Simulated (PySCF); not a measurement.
C5H9ClSi2

```yaml
atoms:
  - { symbol: C, position_ang: [3.3637, -0.2405, -0.8673] }
  - { symbol: C, position_ang: [2.4311, -0.3398, -0.0909] }
  - { symbol: Si, position_ang: [0.9843, -0.4261, 1.0263] }
  - { symbol: Cl, position_ang: [1.5784, -1.2992, 2.8169] }
  - { symbol: C, position_ang: [-0.4343, -1.3812, 0.2176] }
  - { symbol: C, position_ang: [-1.3079, -0.3681, -0.5373] }
  - { symbol: C, position_ang: [-1.7490, 0.7992, 0.3619] }
  - { symbol: Si, position_ang: [-0.2134, 1.5787, 1.1845] }
  - { symbol: H, position_ang: [4.1903, -0.1539, -1.5503] }
  - { symbol: H, position_ang: [-1.0141, -1.8634, 1.0241] }
  - { symbol: H, position_ang: [-0.0633, -2.1811, -0.4414] }
  - { symbol: H, position_ang: [-2.1905, -0.8728, -0.9657] }
  - { symbol: H, position_ang: [-0.7423, 0.0279, -1.4003] }
  - { symbol: H, position_ang: [-2.3352, 1.5416, -0.2020] }
  - { symbol: H, position_ang: [-2.4048, 0.4226, 1.1666] }
  - { symbol: H, position_ang: [-0.4707, 2.0848, 2.5655] }
  - { symbol: H, position_ang: [0.3762, 2.6723, 0.3522] }
```

Geometry: PBE0-D3(BJ)/def2-SVP.

All numbers below come from PBE0/pcSseg-1, SCF density, gas phase, non-relativistic in PySCF 2.14.0.

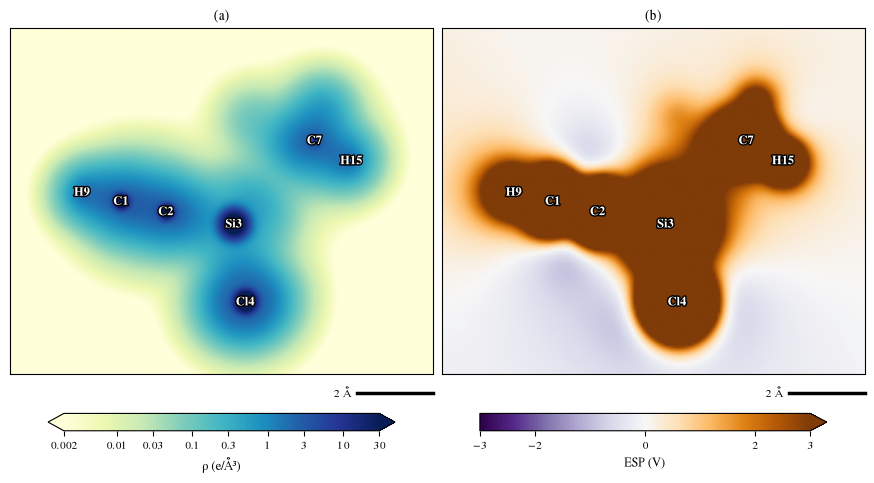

Figure 1. (a) total electron density; (b) molecular electrostatic potential on the plane of atoms C2, Si3 and Cl4.

### Describe what can be read from this map.

- The plane passes through C, Si, Cl and H nuclei.
- C–C (1.22 Å): ρ at the midpoint is about 2.7 e/Å³.
- C–Si (1.83 Å): ρ at the midpoint is about 0.95 e/Å³.
- Si–Cl (2.08 Å): ρ at the midpoint is about 0.86 e/Å³.
- C–H (1.08 Å): ρ is about 2 e/Å³ halfway.
- In this plane, outside the dense part of the molecule, the potential is most negative (−0.9 V) near C2.

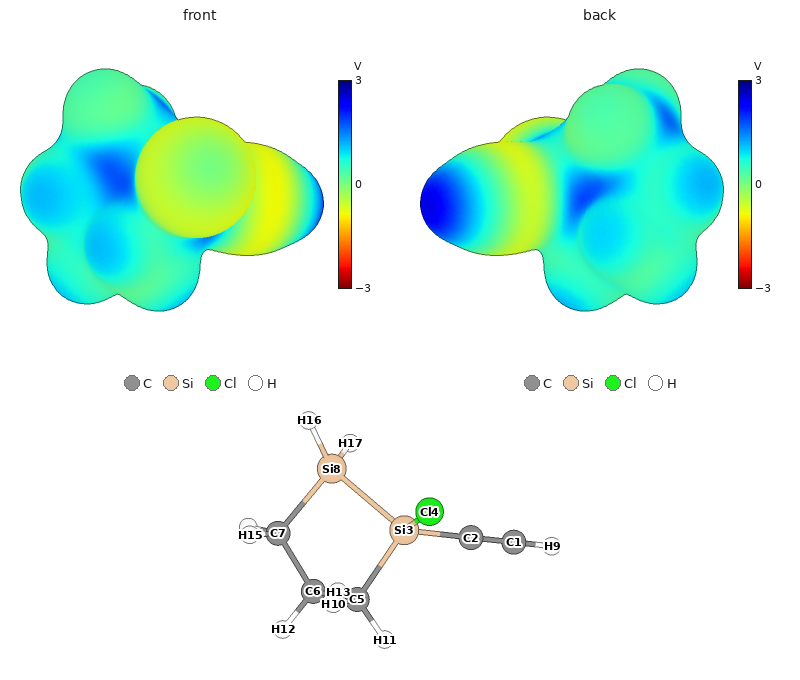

Figure 2. The molecular electrostatic potential painted on the density surface at 0.004 e/bohr³, seen from the front and from behind; the colour scale runs from red (negative) to blue (positive). The bare structure is drawn below in the same view.

### Describe the electrostatic potential map.

The most negative region (about −0.8 V) lies over C1 and C2, the most positive (about +2.3 V) over H9.

Timing: the PBE0/pcSseg-1 NMR shielding run behind this (17 atoms in its input) took 40 s on one thread of Arm Neoverse V2, with a peak memory of 1.1 GiB. The host was shared, so the time is rough.
